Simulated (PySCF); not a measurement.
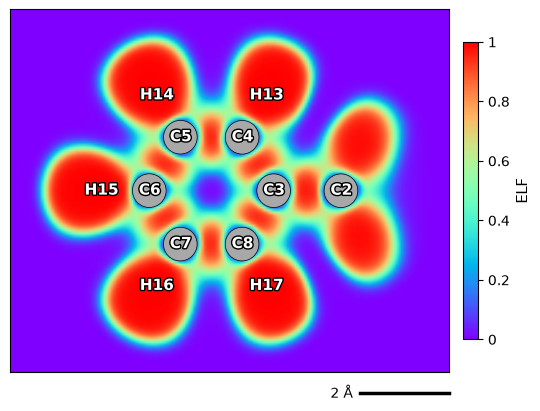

*C7H9N (benzylamine). ELF on the plane of atoms C7, C8 and H17. Grey discs cover the atomic cores.*

Geometry: GFN2-xTB, NEB image 0 of 0 to 8.

Computed with PBE0/pcSseg-1, SCF density, gas phase, non-relativistic in PySCF.

Input file:

```
{"job": {"kind": "nmr", "xc": "PBE0", "basis": "pcSseg-1", "pop": false}, "charge": 0, "multiplicity": 1}
N      2.642500    -0.253100     0.492200
C      1.761600     0.810100     0.018000
C      0.316200     0.384200    -0.072700
C     -0.173100    -0.211000    -1.229100
C     -1.477700    -0.667900    -1.289100
C     -2.309500    -0.539200    -0.189800
C     -1.829600     0.046200     0.969400
C     -0.524700     0.502300     1.027400
H      2.585400    -1.052100    -0.131700
H      2.342500    -0.564600     1.410900
H      2.126700     1.122200    -0.964200
H      1.865100     1.651400     0.708600
H      0.472500    -0.311400    -2.090900
H     -1.846400    -1.124200    -2.196200
H     -3.329800    -0.890600    -0.237400
H     -2.474100     0.148600     1.830500
H     -0.154700     0.961200     1.934200
```

Run with:

```sh
OMP_NUM_THREADS=1 python probes_run.py task.json out
```

Question: What does the map show?

Answer:
- The plane passes through C and H nuclei.
- C–C (1.38 Å): the ELF peaks at about 0.95 between the atoms; a covalent bond.
- C–C (1.51 Å): the ELF peaks at about 0.95 between the atoms; localised, covalent bonding.
- C–H (1.08 Å): the ELF climbs to about 1 towards the hydrogen, as it does in any bond to H (a covalent bond by its length).

Cost: the PBE0/pcSseg-1 NMR shielding run behind this (17 atoms in its input) took 1.7 min of wall time on one thread (processor not recorded).
